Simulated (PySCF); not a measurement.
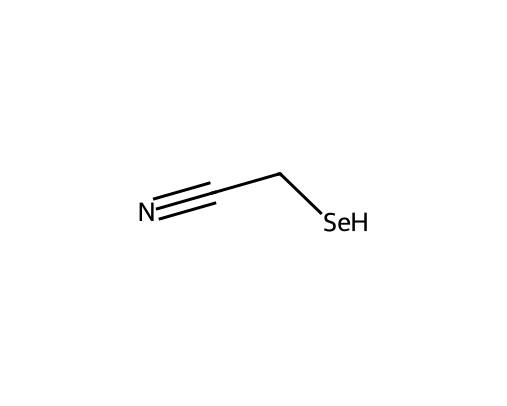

Simulated data, not a measurement (program: PySCF).

Q: Transcribe the drawing into SMILES.

A: N#CC[SeH]

Q: Give the formula, hydrogens included.

A: C2H3NSe.

Q: An optimisation with PBE0-D3(BJ)/def2-SVP gave a structure of which point group?

A: C1.

Time and hardware: the PBE0-D3(BJ)/def2-SVP geometry optimisation behind this (7 atoms in its input) needed 21 s (wall time) on one thread (processor not recorded).
